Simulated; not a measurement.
# States layer by layer in 2H-ZrCl₂ bilayer, 2H (AA')

The density of states of 2H-ZrCl₂ bilayer, 2H (AA'), projected onto the atoms of each layer (PBE-D3(BJ), 48 × 48 k-points in the plane). Symbols along the top name the layers, the dashed line is the valence edge. The brightest or darkest 1 % of values share one colour.

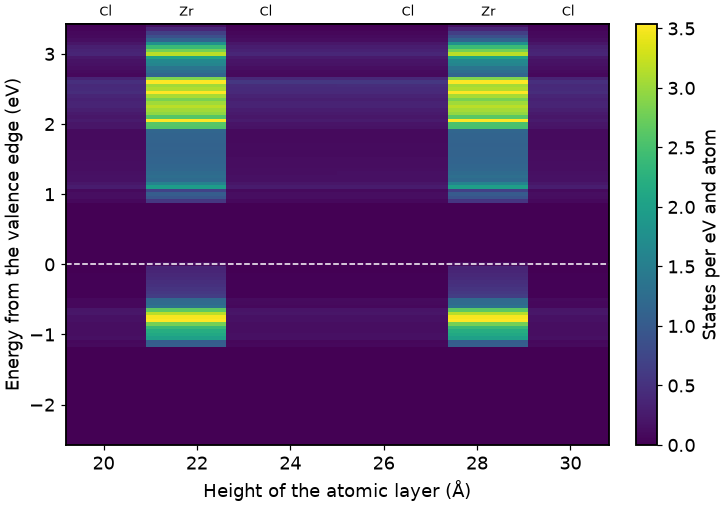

On this mesh of k-points the gap is 0.87 eV, and no layer has states in it. In the top 1 eV of the valence band the Zr layers at 21.8 and 28.2 Å have the most states per atom (1.35 per eV), in the lowest 1 eV of the conduction band the Zr layers at 21.8 and 28.2 Å (1.09). Whether such a sheet can be made isn't tested here.

Unless a measurement is named, the values are calculated.

Cost of the run (SCF, bands and DOS, PBE-D3(BJ), ZrCl2, 6 atoms, k-mesh 48×48×1, cutoff 420 eV): 2.6 min of wall time on 4 threads of Arm Neoverse V1, shared host.
